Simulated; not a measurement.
# YbSn: a line through an energy map

Aim: follow the energy of YbSn (P4/mmm, No. 123; 2 atoms in the cell) along one coordinate, amplitude of mode 4 (101 cm⁻¹), with the other held at amplitude of mode 6 (133 cm⁻¹) = −0.024 Å.

Program: an electronic-structure code. Level of theory: DFT PBEsol, scalar-relativistic, plane waves, PAW. These are calculated values, not measurements.

1 further run of the same task is left out (set aside as unsound or not needed).

**1. The system as given**

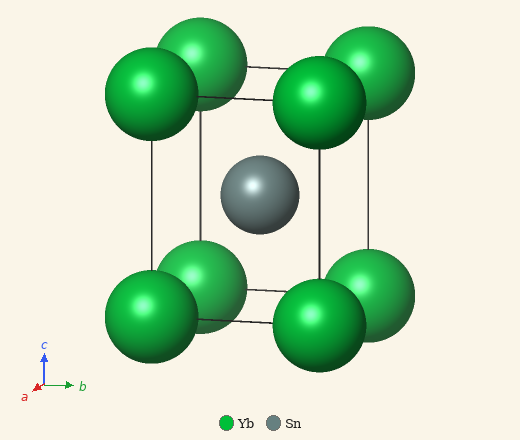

The starting structure, seen slightly off an axis (ytterbium green, tin teal). Atoms on the faces are drawn again on the opposite ones.

Coordinates:

```xyz
2
Lattice="3.3988 0.0000 0.0000 0.0000 3.3988 0.0000 0.0000 0.0000 4.3990" Properties=species:S:1:pos:R:3 pbc="T T T"
Yb    0.0000    0.0000    0.0000
Sn    1.6994    1.6994    2.1995
```

This cell was relaxed beforehand with the same method: volume 25.41 Å³/atom, gap on the mesh none (metal).

**2. The scan**

The energy is mapped over two normal modes frozen in (zone-centre modes of the cell shown).

The axes are (1) amplitude of mode 4 (101 cm⁻¹), largest displacement: 9 values from −0.201 Å; (2) amplitude of mode 6 (133 cm⁻¹), largest displacement: 9 values from −0.096 Å.

Nothing else is relaxed (the cell and all other modes fixed). Energies count from the relaxed high-symmetry cell. Points are written as (first, second).

The modes come from a phonon run on the reference cell, made beforehand.

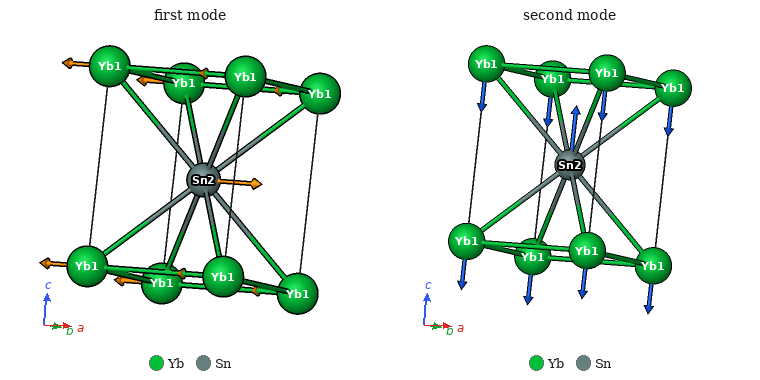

The reference structure; its two panels give the patterns of the first and the second mode as arrows.

The patterns, per unit of each coordinate (Å):

```
atom      x1     y1     z1     x2     y2      z2
 Yb1  -0.686  0.000  0.000  0.000  0.000  -0.686
 Sn2   1.000  0.000  0.000  0.000  0.000   1.000
```

**3. Point (−0.201 Å, −0.024 Å)**

File input.yaml:

```yaml
crystal:
  lattice:
    - [3.3987954699, 0.0, 0.0]
    - [0.0, 3.3987954699, 0.0]
    - [0.0, 0.0, 4.3989803339]
  atoms:
    - { symbol: Yb, position: [0.0405684097, 0.0, 0.0037426238] }
    - { symbol: Sn, position: [0.4408614017, 0.5, 0.4945441902] }
basis:
  ecutwfc: 420
kpoints:
  mp_grid: { grid: [14, 14, 10] }
hamiltonian:
  xc: pbesol
scf:
  occupations: { method: gaussian, width: 0.15 }
output:
  forces: true
  stress: true
  eigenvalues: true
```

Launch:

```bash
$ dft run input.yaml --threads 2 --pin off --max-ram 5120MiB --backend cpu --events-out ev --progress --plain --runs-dir out
```

What it wrote (excerpt; [...] marks lines left out):

```text
Warning: RAYON_NUM_THREADS=2 ignored (pool sized by the plan → 2); use --threads N
[...]
Pseudopotentials: kind: paw
Pseudopotential: Yb, paw, valence charge 24, recommended cutoff 420 eV (normal), Yb.paw
Pseudopotential: Sn, paw, valence charge 14, recommended cutoff 420 eV (normal), Sn.paw
Functional definition: PBEsol
[...]
Crystal: 2 atoms, lattice volume = 50.816 Å³
Basis set: ecut = 420 eV, 1011 PW (Γ), exchange–correlation on 48×48×60 points (8 copies of the dense FFT grid, shifted against one another)
Bands: 23, of which v1, the nominal top of the filled ones, is band 19 counted from 1 (18 counted from 0)
Symmetry: 2 space group operations
Space group: Pm (ITA 6), of the structure as read, at distance tolerance 3.7e-5 Å
k-points: 576 of 1960 (time reversal used)
[...]
SCF iter   1: F=—  HF=-19627.529681 eV  |F-HF|=—  |Δ(HF+E_count)|=         —  Δρ=3.78e-3  dr2=4.80e-3  ethr=1.77e-3  ⟨swp⟩=5.9  Hψ=59283  notcnv=0
[...]
SCF iter   8: F=-19627.526234 eV  HF=-19627.526234 eV  |F-HF|=2.40e-8  |Δ(HF+E_count)|=   3.60e-8  Δρ=4.35e-6  dr2=1.06e-8  ethr=2.12e-10  ⟨swp⟩=5.7  Hψ=63091  notcnv=0
[...]
SCF converged after 8 iterations
Free energy (F): -19627.526234 eV
[...]
E sigma→0 (E₀):  -19627.517895 eV
Entropy (-TS):   -0.016677 eV (-8.339 meV/atom)
Fermi energy:    13.548016 eV
[...]
--- Forces (eV/Å), atoms counted from 1 ---
  atom   1  Yb    -0.85895728     0.00000000    -0.22189673
  atom   2  Sn     0.85894970     0.00000000     0.22189994
[...]
--- Stress (GPa, compression-positive) ---
        0.323641       0.000000       0.520208
        0.000000       1.378532       0.000000
        0.520208       0.000000       2.300242
  P = ⅓ Tr σ = 1.3341 GPa (13.341 kbar)
--- Band table (eV; the first three rows and the last of 576) ---
  k-point 0: bands = ["-37.9678", "-10.3525", "-10.1616", "-10.1599", "-7.6007", "-7.4643", "-7.4556", "-7.4404", "-7.4274", "3.7934", "12.5238", "12.7257", "13.0247", "13.0770", "13.0771", "13.0852", "13.1032", "13.1139", "13.5394", "14.0050", "17.2007", "17.5480", "18.4747"]
[...]
```

It took 29 s on 2 threads of Intel Xeon at 2.60GHz (Ice Lake), shared host; peak memory 0.89 GiB.

That is 152 meV from the zero.

**4. Point (−0.151 Å, −0.024 Å)**

Changes to input.yaml since step 3:

```diff
@@ -6,4 +6,4 @@
   atoms:
-    - { symbol: Yb, position: [0.0405684097, 0.0, 0.0037426238] }
-    - { symbol: Sn, position: [0.4408614017, 0.5, 0.4945441902] }
+    - { symbol: Yb, position: [0.0304363989, 0.0, 0.0037426238] }
+    - { symbol: Sn, position: [0.4556313402, 0.5, 0.4945441902] }
 basis:
```

Launch:

```bash
$ dft run input.yaml --threads 2 --pin off --max-ram 5120MiB --backend cpu --events-out ev --progress --plain --runs-dir out
```

What it wrote (excerpt; [...] marks lines left out):

```text
Warning: RAYON_NUM_THREADS=2 ignored (pool sized by the plan → 2); use --threads N
[...]
[... 4 set-up lines as earlier in the session ...]
[...]
Crystal: 2 atoms, lattice volume = 50.816 Å³
Basis set: ecut = 420 eV, 1011 PW (Γ), exchange–correlation on 48×48×60 points (8 copies of the dense FFT grid, shifted against one another)
Bands: 23, of which v1, the nominal top of the filled ones, is band 19 counted from 1 (18 counted from 0)
[... 2 set-up lines as earlier in the session ...]
k-points: 576 of 1960 (time reversal used)
[...]
SCF iter   1: F=—  HF=-19627.594164 eV  |F-HF|=—  |Δ(HF+E_count)|=         —  Δρ=4.22e-3  dr2=6.61e-3  ethr=1.77e-3  ⟨swp⟩=5.9  Hψ=58907  notcnv=0
[...]
SCF iter   8: F=-19627.590412 eV  HF=-19627.590412 eV  |F-HF|=7.34e-9  |Δ(HF+E_count)|=   5.37e-8  Δρ=3.71e-6  dr2=9.47e-9  ethr=1.91e-10  ⟨swp⟩=5.9  Hψ=63375  notcnv=0
[...]
SCF converged after 8 iterations
Free energy (F): -19627.590412 eV
[...]
E sigma→0 (E₀):  -19627.582341 eV
Entropy (-TS):   -0.016141 eV (-8.071 meV/atom)
Fermi energy:    13.562670 eV
[...]
--- Forces (eV/Å), atoms counted from 1 ---
  atom   1  Yb    -0.65576571     0.00000000    -0.20618897
  atom   2  Sn     0.65575769     0.00000000     0.20619327
[...]
--- Stress (GPa, compression-positive) ---
        0.223010       0.000000       0.397518
        0.000000       0.811853       0.000000
        0.397519       0.000000       1.210533
  P = ⅓ Tr σ = 0.7485 GPa (7.485 kbar)
--- Band table (eV; the first three rows and the last of 576) ---
  k-point 0: bands = ["-37.9571", "-10.3345", "-10.1501", "-10.1493", "-7.5936", "-7.4580", "-7.4480", "-7.4301", "-7.4227", "3.7977", "12.5324", "12.7581", "13.0419", "13.0912", "13.0913", "13.1084", "13.1198", "13.1256", "13.5558", "14.0742", "17.2122", "17.4288", "18.5104"]
[...]
```

Run time: 28 s. Hardware: 2 threads of Intel Xeon at 2.60GHz (Ice Lake), shared host; peak memory 0.88 GiB.

That is 88 meV from the zero.

**5. A run with other settings**

Changes to input.yaml since step 4:

```diff
@@ -16,5 +16,9 @@
   occupations: { method: gaussian, width: 0.15 }
+  max_iter: 60
 output:
   forces: true
+  eigenvalues: true
   stress: true
-  eigenvalues: true
+magnetization:
+  spin_polarized: true
+  initial_magnetization: 1
```

Launch:

```bash
$ dft run input.yaml --threads 2 --pin off --max-ram 5120MiB --backend cpu --events-out ev --progress --plain --runs-dir out
```

What it wrote (excerpt; [...] marks lines left out):

```text
Warning: RAYON_NUM_THREADS=2 ignored (pool sized by the plan → 2); use --threads N
[...]
[... 4 set-up lines as earlier in the session ...]
[...]
Crystal: 2 atoms, lattice volume = 50.816 Å³
Basis set: ecut = 420 eV, 1011 PW (Γ), exchange–correlation on 48×48×60 points (8 copies of the dense FFT grid, shifted against one another)
Bands: 24, of which v1, the nominal top of the filled ones, is band 19 counted from 1 (18 counted from 0)
[... 2 set-up lines as earlier in the session ...]
Magnetic group: BNS 6.18 (UNI 25), of the structure as read, at distance tolerance 3.7e-5 Å
k-points: 576 of 1960 (time reversal used)
[...]
Starting moments: Σ|m| = 1 μB on 2 of 2 sites
[...]
WARN: the starting moments were not kept: the SCF closed with an absolute magnetisation of 2.0e-6 μB, where they sum to 1 μB in size (2 sites). That is at most 0.1 of that sum. Measured as dr2_m measures the in/out step, that magnetisation stands 1.6e-12 eV from none, at or under the [...]
SCF converged after 13 iterations
Magnetization: 0.0000 μB (19.0000 up, 19.0000 down)
Absolute magnetization: 0.0000 μB (∫|ρ↑−ρ↓|, with the PAW one-centre terms)
Spin contamination: 0.0000 ħ² per cell (⟨S²⟩ above its minimum at these occupations)
Per-site moments (μB) at R_I (Å): [(-3.3510980137055416e-7, 1.280598805621784), (-3.0053449853732136e-8, 1.280598805621784)]
Free energy (F): -19627.590412 eV
[...]
E sigma→0 (E₀):  -19627.582342 eV
Entropy (-TS):   -0.016140 eV (-8.070 meV/atom)
Fermi energy:    13.562645 eV
[...]
--- Forces (eV/Å), atoms counted from 1 ---
  atom   1  Yb    -0.65577692     0.00000000    -0.20619743
  atom   2  Sn     0.65577104     0.00000000     0.20619779
[...]
--- Stress (GPa, compression-positive) ---
        0.223077       0.000000       0.397516
        0.000000       0.811933       0.000000
        0.397516       0.000000       1.210766
  P = ⅓ Tr σ = 0.7486 GPa (7.486 kbar)
--- Band table (eV; the first three rows and the last of 1152) ---
[... band rows left out ...]
[...]
```

Run time: 75 s. Hardware: 2 threads of Intel Xeon at 2.60GHz (Ice Lake), shared host; peak memory 1.4 GiB.

**6. Checking the result**

This run ends as converged, with warnings (seeded moment not kept). Its log warns: «the starting moments were not kept: the SCF closed with an absolute magnetisation of 2.0e-6 μB, where they sum to 1 μB in size (2 sites) ...»

In the input, magnetization.spin_polarized is true; magnetization.initial_magnetization is 1. The risk: unrealistic starting moment. The run ends with a total moment of 0.00 μB. No harm here: the energy lies within 1 meV an atom of the sound run's.

To undo it: delete magnetization.spin_polarized and magnetization.initial_magnetization (the default then holds).

| run | ending | energy change | pressure (GPa) | gap (eV) | force (eV/Å) | cycles | time |
| --- | --- | --- | --- | --- | --- | --- | --- |
| step 4 | converged | 0 | 0.7 | 0.00 | 0.69 | 8 | 28 s |
| altered | converged | 0.0 meV/atom | 0.7 | 0.00 | 0.69 | 13 | 75 s |

With the changed spin polarisation the energy stays within 0.5 meV/atom: no moment survives, so both runs end on the same non-magnetic state.

**7. Grid point (−0.101 Å, −0.024 Å)**

Changes to input.yaml since step 4:

```diff
@@ -6,4 +6,4 @@
   atoms:
-    - { symbol: Yb, position: [0.0304363989, 0.0, 0.0037426238] }
-    - { symbol: Sn, position: [0.4556313402, 0.5, 0.4945441902] }
+    - { symbol: Yb, position: [0.0202842048, 0.0, 0.0037426238] }
+    - { symbol: Sn, position: [0.4704307008, 0.5, 0.4945441902] }
 basis:
```

Launch:

```bash
$ dft run input.yaml --threads 2 --pin off --max-ram 5120MiB --backend cpu --events-out ev --progress --plain --runs-dir out
```

What it wrote (excerpt; [...] marks lines left out):

```text
Warning: RAYON_NUM_THREADS=2 ignored (pool sized by the plan → 2); use --threads N
[...]
[... 4 set-up lines as earlier in the session ...]
[...]
Crystal: 2 atoms, lattice volume = 50.816 Å³
Basis set: ecut = 420 eV, 1011 PW (Γ), exchange–correlation on 48×48×60 points (8 copies of the dense FFT grid, shifted against one another)
Bands: 23, of which v1, the nominal top of the filled ones, is band 19 counted from 1 (18 counted from 0)
[... 2 set-up lines as earlier in the session ...]
k-points: 576 of 1960 (time reversal used)
[...]
SCF iter   1: F=—  HF=-19627.641122 eV  |F-HF|=—  |Δ(HF+E_count)|=         —  Δρ=4.68e-3  dr2=8.70e-3  ethr=1.77e-3  ⟨swp⟩=5.9  Hψ=58645  notcnv=0
[...]
SCF iter   8: F=-19627.637039 eV  HF=-19627.637039 eV  |F-HF|=5.62e-9  |Δ(HF+E_count)|=   3.93e-8  Δρ=3.08e-6  dr2=6.52e-9  ethr=1.32e-10  ⟨swp⟩=5.6  Hψ=61336  notcnv=0
[...]
SCF converged after 8 iterations
Free energy (F): -19627.637039 eV
[...]
E sigma→0 (E₀):  -19627.629210 eV
Entropy (-TS):   -0.015659 eV (-7.829 meV/atom)
Fermi energy:    13.573628 eV
[...]
--- Forces (eV/Å), atoms counted from 1 ---
  atom   1  Yb    -0.44249469     0.00000000    -0.19475819
  atom   2  Sn     0.44249027     0.00000000     0.19476238
[...]
--- Stress (GPa, compression-positive) ---
        0.143235       0.000000       0.268411
        0.000000       0.403519       0.000000
        0.268411       0.000000       0.421530
  P = ⅓ Tr σ = 0.3228 GPa (3.228 kbar)
--- Band table (eV; the first three rows and the last of 576) ---
  k-point 0: bands = ["-37.9489", "-10.3210", "-10.1414", "-10.1411", "-7.5885", "-7.4534", "-7.4423", "-7.4227", "-7.4194", "3.8007", "12.5385", "12.7834", "13.0552", "13.1018", "13.1020", "13.1259", "13.1323", "13.1339", "13.5687", "14.1328", "17.2215", "17.3250", "18.5373"]
[...]
```

Run time: 26 s. Hardware: 2 threads of Intel Xeon at 2.60GHz (Ice Lake), shared host; peak memory 0.88 GiB.

Energy on the map's scale: 41 meV.

**8. Point (−0.050 Å, −0.024 Å)**

Changes to input.yaml since step 7:

```diff
@@ -6,4 +6,4 @@
   atoms:
-    - { symbol: Yb, position: [0.0202842048, 0.0, 0.0037426238] }
-    - { symbol: Sn, position: [0.4704307008, 0.5, 0.4945441902] }
+    - { symbol: Yb, position: [0.0101521941, 0.0, 0.0037426238] }
+    - { symbol: Sn, position: [0.4852006393, 0.5, 0.4945441902] }
 basis:
```

Launch:

```bash
$ dft run input.yaml --threads 2 --pin off --max-ram 5120MiB --backend cpu --events-out ev --progress --plain --runs-dir out
```

What it wrote (excerpt; [...] marks lines left out):

```text
Warning: RAYON_NUM_THREADS=2 ignored (pool sized by the plan → 2); use --threads N
[...]
[... 4 set-up lines as earlier in the session ...]
[...]
Crystal: 2 atoms, lattice volume = 50.816 Å³
Basis set: ecut = 420 eV, 1011 PW (Γ), exchange–correlation on 48×48×60 points (8 copies of the dense FFT grid, shifted against one another)
Bands: 23, of which v1, the nominal top of the filled ones, is band 19 counted from 1 (18 counted from 0)
[... 2 set-up lines as earlier in the session ...]
k-points: 576 of 1960 (time reversal used)
[...]
SCF iter   1: F=—  HF=-19627.669669 eV  |F-HF|=—  |Δ(HF+E_count)|=         —  Δρ=5.03e-3  dr2=1.05e-2  ethr=1.77e-3  ⟨swp⟩=5.9  Hψ=58204  notcnv=0
[...]
SCF iter   8: F=-19627.665240 eV  HF=-19627.665240 eV  |F-HF|=3.58e-9  |Δ(HF+E_count)|=   3.65e-8  Δρ=2.77e-6  dr2=5.11e-9  ethr=1.18e-10  ⟨swp⟩=5.5  Hψ=60626  notcnv=0
[...]
SCF converged after 8 iterations
Free energy (F): -19627.665240 eV
[...]
E sigma→0 (E₀):  -19627.657568 eV
Entropy (-TS):   -0.015344 eV (-7.672 meV/atom)
Fermi energy:    13.580313 eV
[...]
--- Forces (eV/Å), atoms counted from 1 ---
  atom   1  Yb    -0.22309543     0.00000000    -0.18782464
  atom   2  Sn     0.22309363     0.00000000     0.18782885
[...]
--- Stress (GPa, compression-positive) ---
        0.092423       0.000000       0.135403
        0.000000       0.157502       0.000000
        0.135403       0.000000      -0.054882
  P = ⅓ Tr σ = 0.0650 GPa (0.650 kbar)
--- Band table (eV; the first three rows and the last of 576) ---
  k-point 0: bands = ["-37.9438", "-10.3126", "-10.1361", "-10.1360", "-7.5854", "-7.4506", "-7.4389", "-7.4182", "-7.4173", "3.8025", "12.5422", "12.7993", "13.0635", "13.1084", "13.1085", "13.1367", "13.1388", "13.1399", "13.5769", "14.1723", "17.2276", "17.2546", "18.5540"]
[...]
```

Wall time 30 s (2 threads of Intel Xeon at 2.60GHz (Ice Lake), shared host); peak memory 0.9 GiB.

That is 13 meV from the zero.

**9. Point (0.000 Å, −0.024 Å)**

Changes to input.yaml since step 8:

```diff
@@ -6,4 +6,4 @@
   atoms:
-    - { symbol: Yb, position: [0.0101521941, 0.0, 0.0037426238] }
-    - { symbol: Sn, position: [0.4852006393, 0.5, 0.4945441902] }
+    - { symbol: Yb, position: [0.0, 0.0, 0.0037426238] }
+    - { symbol: Sn, position: [0.5, 0.5, 0.4945441902] }
 basis:
```

Launch:

```bash
$ dft run input.yaml --threads 2 --pin off --max-ram 5120MiB --backend cpu --events-out ev --progress --plain --runs-dir out
```

What it wrote (excerpt; [...] marks lines left out):

```text
Warning: RAYON_NUM_THREADS=2 ignored (pool sized by the plan → 2); use --threads N
[...]
[... 4 set-up lines as earlier in the session ...]
[...]
Crystal: 2 atoms, lattice volume = 50.816 Å³
Basis set: ecut = 420 eV, 1011 PW (Γ), exchange–correlation on 48×48×60 points (8 copies of the dense FFT grid, shifted against one another)
Bands: 23, of which v1, the nominal top of the filled ones, is band 19 counted from 1 (18 counted from 0)
Symmetry: 8 space group operations
Space group: P4mm (ITA 99), of the structure as read, at distance tolerance 3.7e-5 Å
k-points: 216 of 1960 (time reversal used)
[...]
SCF iter   1: F=—  HF=-19627.679288 eV  |F-HF|=—  |Δ(HF+E_count)|=         —  Δρ=5.17e-3  dr2=1.12e-2  ethr=1.77e-3  ⟨swp⟩=5.8  Hψ=21675  notcnv=0
[...]
SCF iter   8: F=-19627.674712 eV  HF=-19627.674712 eV  |F-HF|=2.95e-9  |Δ(HF+E_count)|=   3.89e-8  Δρ=2.73e-6  dr2=4.80e-9  ethr=1.17e-10  ⟨swp⟩=5.5  Hψ=22640  notcnv=0
[...]
SCF converged after 8 iterations
Free energy (F): -19627.674712 eV
[...]
E sigma→0 (E₀):  -19627.667093 eV
Entropy (-TS):   -0.015237 eV (-7.618 meV/atom)
Fermi energy:    13.582557 eV
[...]
--- Forces (eV/Å), atoms counted from 1 ---
  atom   1  Yb    -0.00000000     0.00000000    -0.18549047
  atom   2  Sn    -0.00000000     0.00000000     0.18549463
[...]
--- Stress (GPa, compression-positive) ---
        0.074980       0.000000      -0.000000
        0.000000       0.074980       0.000000
       -0.000000       0.000000      -0.214791
  P = ⅓ Tr σ = -0.0216 GPa (-0.216 kbar)
--- Band table (eV; the first three rows and the last of 216) ---
  k-point 0: bands = ["-37.9421", "-10.3098", "-10.1343", "-10.1343", "-7.5843", "-7.4497", "-7.4378", "-7.4166", "-7.4166", "3.8031", "12.5434", "12.8048", "13.0663", "13.1107", "13.1107", "13.1404", "13.1404", "13.1424", "13.5798", "14.1863", "17.2297", "17.2297", "18.5597"]
[...]
```

Wall time 11 s (2 threads of Intel Xeon at 2.60GHz (Ice Lake), shared host); peak memory 0.56 GiB.

That is 3.8 meV from the zero.

**10. What came out**

```
amplitude of mode 4 (101 cm⁻¹), largest displacement (Å)  step  energy (meV)  slope (meV per Å)  pressure (GPa)  largest force on an atom (eV/Å)
                                                  −0.201     3           152              −1448            1.33                             0.89
                                                  −0.151     4            88              −1106            0.75                             0.69
                                                  −0.101     7            41               −746            0.32                             0.48
                                                  −0.050     8            13               −376            0.07                             0.29
                                                   0.000     9           3.8                  0           −0.02                             0.18
                                                   0.050     –            13                376            0.07                             0.29
                                                   0.101     –            41                746            0.32                             0.48
                                                   0.151     –            88               1106            0.75                             0.69
                                                   0.201     –           152               1448            1.33                             0.89
```

Energies count from the relaxed high-symmetry cell. Rows without a step come from runs not printed here or follow by symmetry. Slopes come from the forces (and the stress, where the cell changes), not from differences of energies.

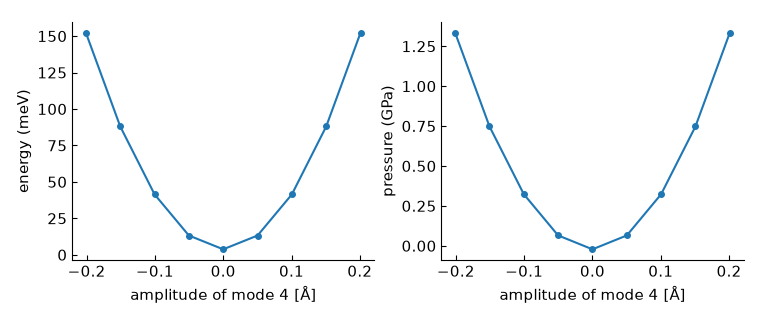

Energy and pressure along the line.

```csv
run,outcome
"step 5, run with spin_polarized true, initial_magnetization 1 (against step 4)","converged, 13 SCF cycles"
```

In words: The lowest point of the line is at 0.000 Å, 3.8 meV from the zero. A fit to energies and slopes at the lowest point and its two neighbours puts the minimum at 0.0000 Å, with a curvature of about 7500 meV per Å². The highest point computed, at −0.201 Å, lies 148 meV above the lowest. This is one cut through a surface in two coordinates; the map's lowest point lies off it. With the other coordinates free, the energies away from the reference would be the same or lower. Spin-orbit coupling is left out for Yb.
